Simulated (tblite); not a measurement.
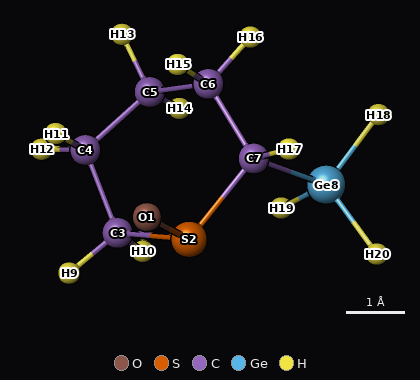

Fig. 1: The structure as given in the input (ball-and-stick view, seen on its broad side; atoms are numbered from 1 in the order of the input). Sticks mark near contacts.

**Geometry relaxation, with input and output: C5H12GeOS (part 1 of 2)**

- system: C5H12GeOS
- method: GFN2-xTB geometry optimisation, gas phase (tblite 0.8.0)

### Output
```
step      E/eV     max force
  0    -708.39784    3.242
  1    -708.61721    0.886
  2    -708.66794    0.421
  3    -708.69564    0.432
  4    -708.71123    0.376
  5    -708.72546    0.266
  6    -708.73369    0.267
  7    -708.74042    0.216
  8    -708.74634    0.172
  9    -708.75130    0.191
 10    -708.75484    0.154
 11    -708.75807    0.144
 12    -708.76161    0.160
 13    -708.76490    0.127
 14    -708.76723    0.132
 15    -708.76900    0.122
 16    -708.77104    0.106
 17    -708.77356    0.140
 18    -708.77589    0.106
 19    -708.77743    0.077
 20    -708.77851    0.079
 21    -708.77973    0.102
 22    -708.78131    0.112
 23    -708.78316    0.095
 24    -708.78500    0.093
 25    -708.78658    0.083
 26    -708.78778    0.077
 27    -708.78865    0.062
 28    -708.78940    0.065
 29    -708.79023    0.090
 30    -708.79120    0.097
 31    -708.79206    0.074
 32    -708.79263    0.049
 33    -708.79307    0.052
 34    -708.79358    0.071
 35    -708.79425    0.092
 36    -708.79487    0.081
 37    -708.79523    0.041
 38    -708.79542    0.027
 39    -708.79542    0.027
 40    -708.79550    0.024
 41    -708.79573    0.025
 42    -708.79580    0.024
 43    -708.79595    0.024
 44    -708.79603    0.021
 45    -708.79616    0.026
 46    -708.79627    0.026
 47    -708.79637    0.021
 48    -708.79644    0.019
 49    -708.79650    0.018
 50    -708.79657    0.019
 51    -708.79663    0.016
 52    -708.79667    0.014
 53    -708.79671    0.012
 54    -708.79674    0.013
 55    -708.79677    0.014
 56    -708.79679    0.012
 57    -708.79682    0.010
 58    -708.79685    0.013
 59    -708.79688    0.011
 60    -708.79690    0.012
 61    -708.79693    0.012
 62    -708.79696    0.014
 63    -708.79699    0.014
 64    -708.79702    0.011
 65    -708.79704    0.010
 66    -708.79707    0.011
 67    -708.79710    0.013
 68    -708.79713    0.011
 69    -708.79715    0.013
 70    -708.79717    0.013
 71    -708.79719    0.012
 72    -708.79722    0.013
 73    -708.79725    0.012
 74    -708.79728    0.017
 75    -708.79732    0.020
 76    -708.79735    0.016
 77    -708.79739    0.013
 78    -708.79742    0.012
 79    -708.79744    0.016
 80    -708.79747    0.014
 81    -708.79749    0.010
 82    -708.79751    0.008
 83    -708.79752    0.010
 84    -708.79754    0.011
 85    -708.79756    0.014
 86    -708.79758    0.013
 87    -708.79761    0.011
 88    -708.79764    0.016
 89    -708.79767    0.017
 90    -708.79771    0.018
 91    -708.79776    0.019
 92    -708.79783    0.022
 93    -708.79793    0.037
 94    -708.79805    0.042
 95    -708.79820    0.032
 96    -708.79834    0.026
 97    -708.79848    0.032
 98    -708.79863    0.048
 99    -708.79883    0.052
100    -708.79901    0.037
101    -708.79893    0.065
102    -708.79927    0.025
103    -708.79937    0.024
104    -708.79971    0.035
105    -708.79986    0.031
106    -708.80012    0.026
107    -708.80023    0.029
108    -708.80036    0.028
109    -708.80046    0.028
110    -708.80058    0.025
111    -708.80073    0.023
112    -708.80085    0.029
113    -708.80110    0.039
114    -708.80132    0.036
115    -708.80148    0.031
116    -708.80160    0.024
117    -708.80166    0.048
118    -708.80182    0.033
119    -708.80199    0.027
120    -708.80226    0.025
121    -708.80242    0.029
122    -708.80258    0.038
123    -708.80279    0.035
124    -708.80300    0.026
125    -708.80317    0.020
126    -708.80331    0.024
127    -708.80341    0.045
128    -708.80356    0.029
129    -708.80371    0.018
130    -708.80379    0.016
131    -708.80383    0.015
132    -708.80387    0.011
133    -708.80389    0.010
134    -708.80390    0.007
135    -708.80391    0.006
136    -708.80391    0.006
137    -708.80392    0.006
138    -708.80392    0.007
139    -708.80393    0.006
140    -708.80394    0.007
141    -708.80395    0.005
142    -708.80396    0.006
143    -708.80397    0.006
144    -708.80397    0.005
145    -708.80398    0.005
146    -708.80398    0.006
147    -708.80399    0.006
148    -708.80399    0.005
149    -708.80399    0.003
```

### Trajectory as extended XYZ (Å, eV, eV/Å), 12 frames, from step=0 to step=149
```
20
Properties=species:S:1:pos:R:3:forces:R:3 step=0 energy=-708.39784
O    -1.1876   -1.0022    2.2526    0.9720  -0.5860  -1.8120
S    -0.4312   -1.4489    1.0100   -0.8150  -0.4790   3.1010
C    -1.4969   -1.0197   -0.3586   -0.8570   1.0170  -1.2170
C    -1.7488    0.5002   -0.4275   -0.2820  -0.2750   0.2950
C    -0.4422    1.2760   -0.5742    0.0580   0.4790  -0.4880
C     0.4699    1.1445    0.6430    0.0360   0.3140   0.6620
C     0.9562   -0.2883    0.9056    0.1560   1.2560  -0.1170
Ge    2.2253   -0.8975   -0.4474    0.3230  -0.6300  -0.5600
H    -2.4716   -1.5450   -0.2390    0.7610   0.1930   0.1830
H    -1.0453   -1.3622   -1.3052    0.0360   0.0220   0.4040
H    -2.2832    0.8250    0.4966    0.4170  -0.2680  -0.5170
H    -2.4104    0.7094   -1.2849    0.1970  -0.0240   0.2570
H    -0.6984    2.3535   -0.7033    0.2200  -0.6030   0.0390
H     0.0925    0.9517   -1.5048   -0.3030   0.1630   0.6430
H    -0.0693    1.5253    1.5454    0.2230  -0.3570  -0.5420
H     1.3569    1.8046    0.5191   -0.3540  -0.3010  -0.0230
H     1.4963   -0.3036    1.8831   -0.6460  -0.1810  -0.4710
H     3.3690    0.1215   -0.5825   -0.3930  -0.3740  -0.0230
H     1.5082   -1.0618   -1.8133    0.4830  -0.0010   0.4960
H     2.8056   -2.2719   -0.0178   -0.2320   0.6360  -0.3100
20
Properties=species:S:1:pos:R:3:forces:R:3 step=13 energy=-708.76490
O    -1.2072   -0.9949    2.2625    0.0150   0.0160  -0.0210
S    -0.4535   -1.4667    1.0969   -0.0050   0.1150   0.0420
C    -1.4666   -0.9815   -0.3688    0.0540  -0.0660   0.0410
C    -1.7316    0.5091   -0.4215   -0.0430  -0.1040   0.0070
C    -0.4472    1.3104   -0.5778    0.0110  -0.0170   0.0160
C     0.4343    1.1709    0.6540    0.0860  -0.0740   0.0570
C     0.9183   -0.2515    0.8696   -0.0160  -0.0590  -0.0040
Ge    2.1895   -0.9333   -0.4881   -0.0370   0.0490   0.0680
H    -2.3943   -1.5391   -0.2294    0.0170   0.0180  -0.1090
H    -0.9389   -1.3536   -1.2472    0.0020   0.0370  -0.0060
H    -2.2345    0.7948    0.5059    0.0080   0.0330  -0.0010
H    -2.4050    0.7231   -1.2545   -0.0490   0.0070  -0.0090
H    -0.6892    2.3632   -0.7308   -0.0190   0.0230   0.0160
H     0.1023    0.9641   -1.4602    0.0080  -0.0090  -0.0150
H    -0.1139    1.4988    1.5427   -0.0180  -0.0170  -0.0440
H     1.3139    1.8134    0.5400    0.0110   0.0560   0.0580
H     1.4155   -0.3125    1.8457    0.0670   0.0310  -0.0970
H     3.3119    0.0525   -0.6185   -0.0290  -0.0200  -0.0190
H     1.6109   -1.1175   -1.8560   -0.0100  -0.0240   0.0190
H     2.7800   -2.2390   -0.0673   -0.0530   0.0050  -0.0010
20
Properties=species:S:1:pos:R:3:forces:R:3 step=27 energy=-708.78865
O    -1.2257   -0.8726    2.2627   -0.0090   0.0220  -0.0030
S    -0.4604   -1.4262    1.1426   -0.0380  -0.0110  -0.0250
C    -1.4157   -0.9867   -0.3766    0.0020   0.0050  -0.0160
C    -1.7249    0.4943   -0.4159    0.0180   0.0200  -0.0010
C    -0.4504    1.3156   -0.5650    0.0050   0.0060  -0.0190
C     0.4208    1.1679    0.6744   -0.0070   0.0380  -0.0240
C     0.9239   -0.2476    0.8579    0.0290   0.0220   0.0050
Ge    2.1496   -0.9511   -0.5161    0.0060  -0.0020  -0.0190
H    -2.3294   -1.5781   -0.3286    0.0040  -0.0240   0.0160
H    -0.8191   -1.3090   -1.2290    0.0170  -0.0270  -0.0090
H    -2.2156    0.7654    0.5226   -0.0560  -0.0110  -0.0230
H    -2.4105    0.7112   -1.2397   -0.0090  -0.0310   0.0240
H    -0.7002    2.3681   -0.7145   -0.0210  -0.0110   0.0370
H     0.1053    0.9772   -1.4473    0.0250   0.0170  -0.0130
H    -0.1641    1.4451    1.5564    0.0250   0.0190   0.0180
H     1.2783    1.8451    0.6053    0.0230   0.0170   0.0280
H     1.4844   -0.2996    1.7971   -0.0120  -0.0090   0.0600
H     3.2816    0.0202   -0.6625   -0.0100  -0.0500  -0.0310
H     1.5681   -1.1703   -1.8788    0.0030   0.0030   0.0250
H     2.6988   -2.2582   -0.0479    0.0050   0.0060  -0.0310
20
Properties=species:S:1:pos:R:3:forces:R:3 step=40 energy=-708.79550
O    -1.2449   -0.8127    2.2445   -0.0040  -0.0150   0.0050
S    -0.4637   -1.4043    1.1547   -0.0010  -0.0080  -0.0020
C    -1.3935   -0.9959   -0.3863    0.0060  -0.0020   0.0010
C    -1.7190    0.4815   -0.4240    0.0010  -0.0040   0.0050
C    -0.4542    1.3242   -0.5499    0.0030   0.0000  -0.0010
C     0.4228    1.1790    0.6876    0.0060  -0.0150  -0.0030
C     0.9324   -0.2359    0.8689    0.0030  -0.0160  -0.0010
Ge    2.1378   -0.9597   -0.5182   -0.0030  -0.0010  -0.0050
H    -2.2978   -1.6032   -0.3472   -0.0010   0.0140   0.0060
H    -0.7821   -1.3141   -1.2297    0.0160  -0.0100   0.0090
H    -2.2325    0.7375    0.5067   -0.0170   0.0040   0.0000
H    -2.3988    0.6902   -1.2543    0.0160   0.0020  -0.0050
H    -0.7247    2.3739   -0.6780   -0.0130   0.0040   0.0050
H     0.1100    1.0121   -1.4367    0.0160   0.0170  -0.0070
H    -0.1587    1.4496    1.5746    0.0070   0.0040  -0.0090
H     1.2771    1.8616    0.6223   -0.0090   0.0030  -0.0060
H     1.4855   -0.2951    1.8131    0.0090   0.0160  -0.0040
H     3.2896   -0.0238   -0.7155   -0.0100  -0.0020   0.0110
H     1.5281   -1.1785   -1.8670   -0.0110   0.0010  -0.0010
H     2.6817   -2.2757   -0.0684   -0.0140   0.0080   0.0020
20
Properties=species:S:1:pos:R:3:forces:R:3 step=54 energy=-708.79674
O    -1.2428   -0.8302    2.2542    0.0000   0.0020  -0.0060
S    -0.4598   -1.4094    1.1592    0.0060   0.0120  -0.0010
C    -1.3878   -0.9977   -0.3818    0.0040  -0.0060   0.0070
C    -1.7137    0.4797   -0.4298   -0.0020  -0.0100   0.0000
C    -0.4535    1.3297   -0.5495    0.0020  -0.0030   0.0020
C     0.4240    1.1802    0.6864    0.0050  -0.0030   0.0100
C     0.9309   -0.2352    0.8699    0.0030  -0.0030   0.0010
Ge    2.1281   -0.9614   -0.5208    0.0040   0.0010   0.0010
H    -2.2947   -1.6010   -0.3420   -0.0010   0.0030   0.0010
H    -0.7738   -1.3240   -1.2205   -0.0010   0.0050   0.0020
H    -2.2387    0.7403    0.4934   -0.0070  -0.0030  -0.0050
H    -2.3843    0.6809   -1.2693    0.0010   0.0030  -0.0020
H    -0.7328    2.3786   -0.6669   -0.0040   0.0010   0.0000
H     0.1136    1.0322   -1.4395    0.0060  -0.0020  -0.0020
H    -0.1538    1.4558    1.5737   -0.0090  -0.0010   0.0060
H     1.2801    1.8603    0.6185    0.0030   0.0030  -0.0050
H     1.4921   -0.2891    1.8098   -0.0060   0.0030   0.0030
H     3.2808   -0.0258   -0.7089    0.0050  -0.0050  -0.0050
H     1.5165   -1.1741   -1.8694   -0.0030   0.0030  -0.0030
H     2.6645   -2.2792   -0.0698   -0.0050  -0.0020  -0.0050
20
Properties=species:S:1:pos:R:3:forces:R:3 step=67 energy=-708.79710
O    -1.2413   -0.8248    2.2550    0.0000   0.0060   0.0030
S    -0.4557   -1.4056    1.1629   -0.0010  -0.0080   0.0010
C    -1.3833   -1.0005   -0.3792   -0.0050   0.0030  -0.0070
C    -1.7124    0.4759   -0.4344    0.0060   0.0060   0.0030
C    -0.4540    1.3302   -0.5456    0.0030   0.0000  -0.0030
C     0.4234    1.1826    0.6909   -0.0060   0.0080  -0.0030
C     0.9341   -0.2316    0.8729    0.0050   0.0110  -0.0030
Ge    2.1255   -0.9602   -0.5222   -0.0010  -0.0030  -0.0080
H    -2.2897   -1.6040   -0.3372   -0.0020  -0.0040   0.0010
H    -0.7700   -1.3284   -1.2175    0.0060  -0.0020   0.0010
H    -2.2478    0.7377    0.4824   -0.0030   0.0010  -0.0010
H    -2.3740    0.6742   -1.2821    0.0000  -0.0060   0.0110
H    -0.7380    2.3784   -0.6616    0.0040  -0.0070  -0.0010
H     0.1172    1.0366   -1.4345    0.0010   0.0040  -0.0040
H    -0.1550    1.4557    1.5788   -0.0060  -0.0030  -0.0010
H     1.2768    1.8661    0.6213   -0.0010  -0.0030   0.0050
H     1.4951   -0.2842    1.8127    0.0030  -0.0030   0.0000
H     3.2898   -0.0397   -0.7147   -0.0020  -0.0020   0.0080
H     1.5072   -1.1607   -1.8700    0.0000   0.0040  -0.0020
H     2.6469   -2.2871   -0.0810   -0.0020  -0.0030   0.0010
```

The GFN2-xTB geometry optimisation behind this (20 atoms in its input) took 0.91 s (wall time) on one thread of Intel Xeon 6985P-C. The host was shared with other jobs, which can slow a run.
